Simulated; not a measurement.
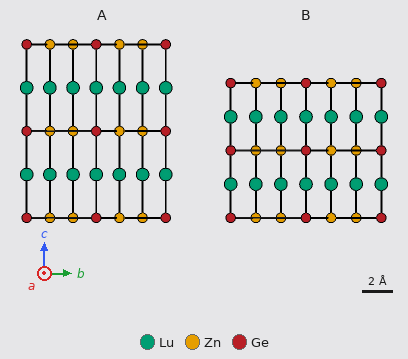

Two geometries of a crystal of Lu$_{3}$Zn$_{2}$Ge (a generated structure, set up in P6/mmm) (coarse preliminary run), drawn at one scale. One is the start of a relaxation, the other its converged end. A ball-and-stick model of the cell of the calculation, repeated 1 × 2 × 2 with one cell outlined, seen along the a axis.

Method: DFT PBE, scalar-relativistic, plane waves, PAW. Set-up: plane-wave cutoff 420 eV; k-point mesh 3 × 3 × 4; occupations gaussian; smearing width 0.1 eV; no spin polarisation; cell and atoms relaxed; force threshold 0.04 eV/Å; at most 70 steps.

Which of the two is the end point?

Structure A is the relaxed one. After 9 accepted moves (12 points after the start) the energy has fallen by 7.244 eV per cell of the calculation. All forces vanish by symmetry, so only the cell relaxes. The pressure goes from 26.68 to −0.01 GPa. The line search rejected the trial step at point 6 of the run. The SCF was repeated twice at an unchanged geometry on a basis and grid sized afresh for the cell, which shifted the energy by 0.134 eV per cell of the calculation at most. The atoms keep their places relative to the cell (all moves are under 0.005 Å). Cell: a = b 5.868 → 5.418 Å (−7.7 %), c 4.549 → 5.853 Å (+28.7 %). Volume +9.7 %. Some distances before and after: Lu–Zn 2.275 → 2.927 Å, Ge–Lu 2.275 → 2.927 Å, Ge–Zn 3.388 → 3.128 Å, Lu–Lu 3.388 → 3.128 Å. The space group stays P6/mmm (No. 191). The run took 120 s on 1 thread of Arm Neoverse V2 (shared host), peak memory 0.47 GiB.
